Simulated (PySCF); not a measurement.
# C₄H₁₀Se: a tour of settings, part 2 of 2

PySCF 2.14.0. Atoms count from 0. The steps go on from the part before.

## (4) NMR shieldings: PBE0/def2-SVP in tetrahydrofuran

The job: settings as JSON, then the geometry in Å.

```
{"job": {"kind": "nmr", "xc": "PBE0", "basis": "def2-SVP", "solvent": "tetrahydrofuran", "pop": false, "scf": {"level_shift": 0.3}}, "charge": 0, "multiplicity": 1}
C     -2.166270     0.533784     0.264603
C     -0.900286     0.066412    -0.444162
C     -0.077876    -0.837765     0.457313
Se     1.555763    -1.528312    -0.403322
C      2.583528     0.133662    -0.432801
H     -1.917535     1.088453     1.167436
H     -2.784283    -0.316822     0.544643
H     -2.747308     1.182299    -0.386807
H     -0.307977     0.936539    -0.735878
H     -1.166672    -0.477089    -1.353290
H     -0.647513    -1.724640     0.740709
H      0.239313    -0.318571     1.364372
H      2.624839     0.544726     0.573057
H      3.583977    -0.114341    -0.775262
H      2.123886     0.839653    -1.119489
```

With the program's defaults for keys left out, this is: GIAO PBE0/def2-SVP NMR shielding, non-relativistic, IEF-PCM tetrahydrofuran.

What it wrote:

```text
final grid: 111632 points
cycle   1  E = -2559.0825054757  dE = -7.302e-01  |g| = 2.716e-01  |ddm| = 3.652e+00
cycle   2  E = -2559.1071249254  dE = -2.462e-02  |g| = 1.271e-01  |ddm| = 5.307e-01
cycle   3  E = -2559.1116211880  dE = -4.496e-03  |g| = 2.623e-02  |ddm| = 1.935e-01
cycle   4  E = -2559.1118977449  dE = -2.766e-04  |g| = 8.651e-03  |ddm| = 6.151e-02
cycle   5  E = -2559.1119420286  dE = -4.428e-05  |g| = 3.675e-03  |ddm| = 3.043e-02
cycle   6  E = -2559.1119513951  dE = -9.366e-06  |g| = 1.574e-03  |ddm| = 1.539e-02
cycle   7  E = -2559.1119533983  dE = -2.003e-06  |g| = 6.521e-04  |ddm| = 8.012e-03
cycle   8  E = -2559.1119538030  dE = -4.047e-07  |g| = 2.950e-04  |ddm| = 3.757e-03
cycle   9  E = -2559.1119538910  dE = -8.807e-08  |g| = 1.280e-04  |ddm| = 1.821e-03
cycle  10  E = -2559.1119539094  dE = -1.837e-08  |g| = 5.981e-05  |ddm| = 8.689e-04
cycle  11  E = -2559.1119539135  dE = -4.079e-09  |g| = 2.777e-05  |ddm| = 4.187e-04
cycle  12  E = -2559.1119539144  dE = -8.845e-10  |g| = 1.324e-05  |ddm| = 1.981e-04
level shift removed, Fock matrix diagonalised once more
converged SCF energy = -2559.1119539144

GIAO shielding tensors (ppm)
atom      isotropic    diamagn.    paramagn.     s11        s22        s33       span
  0 C      180.244     244.084     -63.841    169.346    174.245    197.140     27.793
  1 C      169.720     245.826     -76.106    148.043    174.944    186.174     38.131
  2 C      158.727     246.912     -88.185    140.817    153.376    181.988     41.171
  3 Se    1779.481    2997.100   -1217.619   1560.511   1572.185   2205.747    645.236
  4 C      183.615     246.552     -62.937    164.640    185.233    200.973     36.333
  5 H       30.997      30.334       0.664     26.612     29.445     36.936     10.324
  6 H       30.897      29.187       1.711     26.670     29.125     36.897     10.227
  7 H       30.623      28.313       2.309     25.891     27.831     38.147     12.256
  8 H       29.997      33.205      -3.207     23.811     32.536     33.645      9.834
  9 H       30.337      31.204      -0.867     24.765     31.191     35.055     10.290
 10 H       29.668      31.195      -1.526     23.293     29.268     36.443     13.150
 11 H       29.414      32.651      -3.238     23.104     29.850     35.288     12.184
 12 H       30.065      30.329      -0.265     24.544     27.296     38.354     13.810
 13 H       30.258      28.260       1.998     24.507     26.735     39.532     15.025
 14 H       29.483      30.829      -1.346     23.185     28.030     37.233     14.049
```

Run time: 13 s. Hardware: 1 thread of Arm Neoverse V2, shared host; peak memory 0.8 GiB.

Key values: σ C2 158.7, C1 169.7, C0 180.2, C4 183.6, H10 29.54, H12 29.94 ppm (means over like atoms).

## (5) Shielding tensors: PBE0/LANL2DZ

The job, as its differences from that of step 4:

```diff
@@ -1,4 +1,4 @@
-{"job": {"kind": "nmr", "xc": "PBE0", "basis": "def2-SVP", "solvent": "tetrahydrofuran", "pop": false, "scf": {"level_shift": 0.3}}, "charge": 0, "multiplicity": 1}
+{"job": {"kind": "nmr", "xc": "PBE0", "basis": "LANL2DZ", "pop": false, "scf": {"aux": "cc-pvdz-ri", "max_cycle": 91}}, "charge": 0, "multiplicity": 1}
 C     -2.166270     0.533784     0.264603
-C     -0.900286     0.066412    -0.444162
+C     -1.153483     0.159886    -0.302409
 C     -0.077876    -0.837765     0.457313
```

Level: GIAO PBE0/LANL2DZ NMR shielding, non-relativistic, gas phase.

What it wrote:

```text
final grid: 111632 points
cycle   1  E = -166.9147973879  dE = -1.417e+01  |g| = 1.008e+00  |ddm| = 5.280e+00
cycle   2  E = -166.8441489440  dE =  7.065e-02  |g| = 1.143e+00  |ddm| = 3.864e+00
cycle   3  E = -167.3188705514  dE = -4.747e-01  |g| = 1.445e-01  |ddm| = 1.755e+00
cycle   4  E = -167.3248266826  dE = -5.956e-03  |g| = 4.623e-02  |ddm| = 2.677e-01
cycle   5  E = -167.3254830721  dE = -6.564e-04  |g| = 1.501e-02  |ddm| = 8.508e-02
cycle   6  E = -167.3255522480  dE = -6.918e-05  |g| = 1.709e-03  |ddm| = 2.085e-02
cycle   7  E = -167.3255531822  dE = -9.343e-07  |g| = 3.754e-04  |ddm| = 3.917e-03
cycle   8  E = -167.3255532315  dE = -4.925e-08  |g| = 1.442e-04  |ddm| = 1.116e-03
cycle   9  E = -167.3255532372  dE = -5.735e-09  |g| = 5.298e-05  |ddm| = 2.455e-04
cycle  10  E = -167.3255532381  dE = -8.270e-10  |g| = 7.853e-06  |ddm| = 8.294e-05
converged SCF energy = -167.3255532381

GIAO shielding tensors (ppm)
atom      isotropic    diamagn.    paramagn.     s11        s22        s33       span
  0 C      189.451     252.253     -62.802    184.610    187.245    196.499     11.889
  1 C      158.785     248.275     -89.490    132.558    165.104    178.692     46.134
  2 C      143.045     248.249    -105.204    110.614    152.035    166.486     55.873
  3 Se         nan         nan         nan        nan        nan        nan        nan
  4 C      183.046     257.574     -74.528    164.882    187.934    196.323     31.441
  5 H       31.160      29.379       1.781     25.758     29.550     38.172     12.414
  6 H       31.053      29.659       1.394     25.727     29.125     38.307     12.580
  7 H       30.401      28.989       1.411     24.784     28.157     38.261     13.477
  8 H       27.618      27.844      -0.226     20.662     29.353     32.841     12.179
  9 H       27.745      27.959      -0.214     22.587     28.449     32.199      9.612
 10 H       31.074      31.812      -0.737     25.540     30.969     36.714     11.175
 11 H       30.860      30.895      -0.036     25.601     31.888     35.090      9.489
 12 H       31.487      30.824       0.663     26.173     30.055     38.233     12.060
 13 H       31.878      31.660       0.217     26.588     28.763     40.282     13.694
 14 H       30.906      30.653       0.253     24.643     30.655     37.421     12.779
```

Run time: 4.1 s. Hardware: 1 thread of Arm Neoverse V2, shared host; peak memory 0.44 GiB.

It converged, yet the result is unsound: one atom of the first bond was moved so that the bond is 0.8 times as long; the shieldings of some atoms came out as not-a-number; the fitting basis cc-pvdz-ri is not made for Coulomb and exchange fitting here; the basis LANL2DZ leaves the core to a potential or lacks core functions, which properties at the nuclei need.

## (6) NMR shieldings: KT2/6-31G in chloroform

The job, as its differences from that of step 5:

```diff
@@ -1,4 +1,4 @@
-{"job": {"kind": "nmr", "xc": "PBE0", "basis": "LANL2DZ", "pop": false, "scf": {"aux": "cc-pvdz-ri", "max_cycle": 91}}, "charge": 0, "multiplicity": 1}
+{"job": {"kind": "nmr", "xc": "KT2", "basis": "6-31G", "solvent": "chloroform", "pop": false}, "charge": 0, "multiplicity": 1}
 C     -2.166270     0.533784     0.264603
-C     -1.153483     0.159886    -0.302409
+C     -0.900286     0.066412    -0.444162
 C     -0.077876    -0.837765     0.457313
```

With the program's defaults for keys left out, this is: GIAO KT2/6-31G NMR shielding, non-relativistic, IEF-PCM chloroform.

What it wrote:

```text
coarse grid: 52776 points
cycle   1  E = -2571.6482234141  dE = -7.356e-01  |g| = 6.103e-01  |ddm| = 3.451e+00
cycle   2  E = -2571.5960275311  dE =  5.220e-02  |g| = 7.240e-01  |ddm| = 1.376e+00
cycle   3  E = -2571.7207499855  dE = -1.247e-01  |g| = 1.176e-01  |ddm| = 8.504e-01
cycle   4  E = -2571.7238825997  dE = -3.133e-03  |g| = 1.768e-02  |ddm| = 1.691e-01
cycle   5  E = -2571.7239565815  dE = -7.398e-05  |g| = 7.677e-03  |ddm| = 3.123e-02
cycle   6  E = -2571.7239726014  dE = -1.602e-05  |g| = 1.500e-03  |ddm| = 9.172e-03
cycle   7  E = -2571.7239732542  dE = -6.528e-07  |g| = 4.324e-04  |ddm| = 2.865e-03
final grid: 111632 points
cycle   8  E = -2571.7238665821  dE =  9.141e-09  |g| = 7.799e-04  |ddm| = 2.539e-03
cycle   9  E = -2571.7238662270  dE =  3.551e-07  |g| = 1.360e-03  |ddm| = 2.483e-03
cycle  10  E = -2571.7238667616  dE = -5.347e-07  |g| = 2.928e-05  |ddm| = 1.540e-03
cycle  11  E = -2571.7238667619  dE = -3.070e-10  |g| = 1.251e-05  |ddm| = 6.358e-05
converged SCF energy = -2571.7238667619

GIAO shielding tensors (ppm)
atom      isotropic    diamagn.    paramagn.     s11        s22        s33       span
  0 C      182.887     247.116     -64.230    170.673    176.698    201.290     30.617
  1 C      170.556     245.155     -74.598    145.803    176.977    188.889     43.086
  2 C      161.776     250.676     -88.900    142.412    158.239    184.678     42.266
  3 Se    1851.275    2992.937   -1141.662   1654.705   1700.395   2198.726    544.021
  4 C      186.837     254.280     -67.443    167.637    187.874    205.001     37.363
  5 H       31.965      30.149       1.816     27.704     30.464     37.729     10.026
  6 H       31.845      30.232       1.614     27.734     30.101     37.701      9.967
  7 H       31.561      29.661       1.900     26.728     29.009     38.946     12.219
  8 H       30.872      31.565      -0.693     24.539     33.537     34.540     10.001
  9 H       31.233      31.233       0.000     25.640     32.151     35.909     10.270
 10 H       30.495      31.562      -1.068     24.078     30.182     37.225     13.147
 11 H       30.356      31.812      -1.456     24.097     30.986     35.985     11.888
 12 H       31.235      30.914       0.321     25.812     28.714     39.180     13.368
 13 H       31.335      30.215       1.120     25.608     28.046     40.350     14.742
 14 H       30.601      31.110      -0.509     24.327     29.306     38.170     13.843
```

Wall time 6.3 s (1 thread of Arm Neoverse V2, shared host); peak memory 0.61 GiB.

In short: σ C2 161.8, C1 170.6, C0 182.9, C4 186.8, H10 30.43, H8 31.05 ppm (means over like atoms).

## (7) Comparing the runs: NMR shifts

Isotropic shieldings (ppm) of some atoms, chosen among heavy atoms and hydrogens apart, means over like atoms, with basis size and wall time:

```csv
run,C2,C1,C0,C4,H12,H5,Se3,functions,time
PBE0/pcSseg-1,147.1,157.8,169.3,172.8,29.75,30.66,1640,159,20 s
PBE0/def2-SVP in tetrahydrofuran,158.7,169.7,180.2,183.6,29.94,30.84,1779,138,13 s
KT2/6-31G in chloroform,161.8,170.6,182.9,186.8,31.06,31.79,1851,83,6.3 s
```

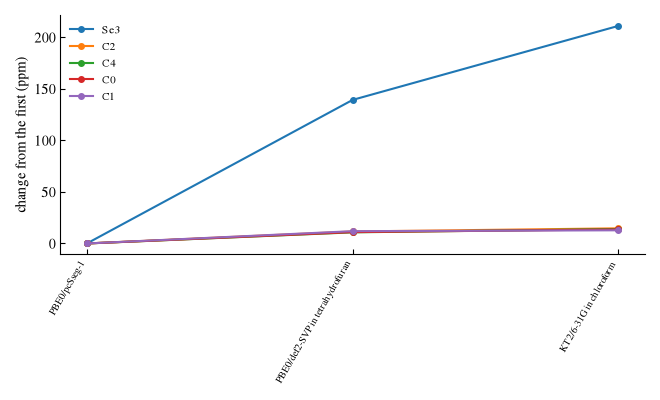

How five of the tabulated atoms move from run to run.

## (8) Summary of results

The summary covers parts 1 to 2.

| quantity | value |
| --- | --- |
| 13C shifts against TMS (PBE0/pcSseg-1) | 39.8, 29.1, 17.7, 14.1 ppm |
| 1H shifts against TMS (PBE0/pcSseg-1, means over atoms taken as alike) | 2.25, 1.97, 1.66, 1.06 ppm |
| 77Se shifts against Me2Se (PBE0/pcSseg-1) | 118 ppm |
| surface potential, least and greatest | -1.14 V and 0.78 V |
| lowest singlet (PBE0/def2-SVPD) | 4.71 eV (263 nm), f = 0.000 |
| brightest single state of those computed | state 3, 5.56 eV, f = 0.038 |
| lowest triplet | 4.26 eV |
| range of the shielding of Se3 | 1640 to 1851 ppm |
| property runs in this session | 5, of which 0 failed and 1 gave unsound results |

Single values in the summary come from the first run of each kind that ended normally (PBE0/pcSseg-1; PBE0/def2-SVPD), which need not be the best level. At PBE0/pcSseg-1: The largest span, 713 ppm, is at Se3, where the paramagnetic term is -1357 ppm. The first singlet state (HOMO→LUMO 0.95) lies at 4.71 eV and is dark; of the 6 states computed, the strongest absorption comes from state 3 at 5.56 eV. The lowest triplet lies 0.45 eV below the lowest singlet (triplets in Tamm-Dancoff, singlets in full TDDFT). In ppm, Se3 moves most: its shielding spreads over 211 ppm, from 1640 (PBE0/pcSseg-1) to 1851 (KT2/6-31G in chloroform). Spin-orbit coupling is left out, which matters for shieldings and couplings at and beside the heavy atoms.
